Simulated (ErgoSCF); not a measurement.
# UHF/6-31+G(d) (spherical functions) run of [SiPH4]− (SMILES [SiH2-]P)

What is the energy difference between two shapes of [SiPH4]− at UHF/6-31+G* (spherical functions)? 

The results are computed with ErgoSCF 3.8.

2 further runs of the same task are left out: 2 that didn't finish.

## 1. Starting point

The species is [SiPH4]− (6 atoms), meant as a singlet with charge -1. SMILES: `[SiH2-]P`. The coordinates come from a GFN2-xTB relaxation. This is one conformer, not always the lowest.

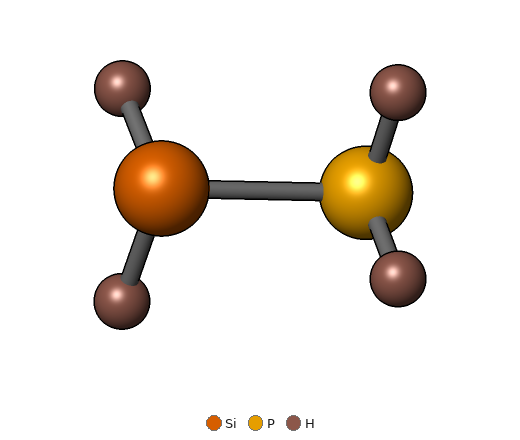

The structure, seen from a chosen angle (silicon orange, phosphorus amber, hydrogen brown).

## 2. The energy at UHF/6-31+G(d) (spherical functions)

Input file geom.xyz:

```xyz
6

Si     0.357650    -1.019850    -0.132620
P     -0.355230     1.071380     0.132600
H     -0.387090    -1.600590     1.036860
H     -0.642080    -1.408110    -1.185860
H      0.407400     1.565440    -0.899820
H      0.619350     1.391730     1.048840
```

The basis set 6-31+G* is read from a file made from the Basis Set Exchange's data (not shown).

Command:

```
$ ergo -m geom.xyz -e 'set_nthreads(1)' -e 'scf.force_unrestricted = 1' -e 'scf.max_number_of_iterations = 100' -e 'scf.output_mulliken_pop = 1' -e 'charge = -1' -e 'spin_polarization = 0' -e 'tmpdir = "."' -e 'scf.starting_guess_disturbance = 0.05' -e 'basis = "6-31+G*"' -e 'run "HF"'
```

The program printed:

```text
[...]
INSC SCF_general constructor, number of basis functions: 52
[...]
INSC Energy   1 =       -323.61662994591
[...]
INDE PURIFICATION CONVERGED after 40 iterations
[...]
INDE PURIFICATION CONVERGED after 37 iterations
[...]
INDE PURIFICATION CONVERGED after 29 iterations
[...]
INDE E(LUMO) - E(HOMO) <=          0.30566997306 =          8.31770374061 eV
[...]
INSC Energy  18 =       -631.92946154248  ( diff     -0.000000000025352 )
[...]
RESC CONVERGED after  18 iterations.
RESC FINAL ENERGY:       -631.92946154248
RESC FINAL <S2> =          0.00000000007
[...]
INSC SCF: dipole_moment_x [atomic units] =      -0.34442634
INSC SCF: dipole_moment_y [atomic units] =       1.08653423
INSC SCF: dipole_moment_z [atomic units] =       0.13961180
[...]
```

It took 38 s on 1 thread of Intel Xeon at 2.50GHz (Skylake/Cascade Lake), shared host; peak memory 0.27 GiB.

## 3. The distorted shape at the same level

Input file geom.xyz:

```xyz
6

Si     0.352795    -0.998887    -0.128333
P     -0.381940     1.071486     0.178190
H     -0.404852    -1.617058     1.056621
H     -0.634360    -1.400074    -1.156776
H      0.409020     1.601087    -0.921091
H      0.606807     1.380526     1.064870
```

The basis set 6-31+G* is read from a file made from the Basis Set Exchange's data (not shown).

Command:

```
$ ergo -m geom.xyz -e 'set_nthreads("env")' -e 'scf.force_unrestricted = 1' -e 'charge = -1' -e 'basis = "6-31+G*"' -e 'scf.max_number_of_iterations = 100' -e 'scf.starting_guess_disturbance = 0.05' -e 'scf.output_mulliken_pop = 1' -e 'tmpdir = "."' -e 'run "HF"'
```

The program printed:

```text
[...]
INSC SCF_general constructor, number of basis functions: 52
[...]
INSC Energy   1 =       -323.54651198123
[...]
INDE PURIFICATION CONVERGED after 41 iterations
[...]
INDE PURIFICATION CONVERGED after 37 iterations
[...]
INDE PURIFICATION CONVERGED after 29 iterations
[...]
INDE E(LUMO) - E(HOMO) <=          0.30860097297 =          8.39746031150 eV
[...]
INSC Energy  19 =       -631.92780446144  ( diff     -0.000000000006480 )
[...]
RESC CONVERGED after  19 iterations.
RESC FINAL ENERGY:       -631.92780446144
RESC FINAL <S2> =          0.00000000002
[...]
INSC SCF: dipole_moment_x [atomic units] =      -0.34789053
INSC SCF: dipole_moment_y [atomic units] =       1.06067496
INSC SCF: dipole_moment_z [atomic units] =       0.10091630
[...]
```

Wall time 39 s (1 thread of Intel Xeon at 2.50GHz (Skylake/Cascade Lake), shared host); peak memory 0.27 GiB.

## 4. Outcome

Level: UHF/6-31+G* (spherical functions).

| quantity | value |
| --- | --- |
| first shape: total energy | -631.92946 Eh |
| distorted shape: total energy | -631.92780 Eh |
| energy change with the atoms displaced | 0.045 eV |

In words: With the atoms displaced the energy rises by 0.05 eV (1.0 kcal/mol). The first shape isn't relaxed at this level, so the change isn't measured from a minimum.
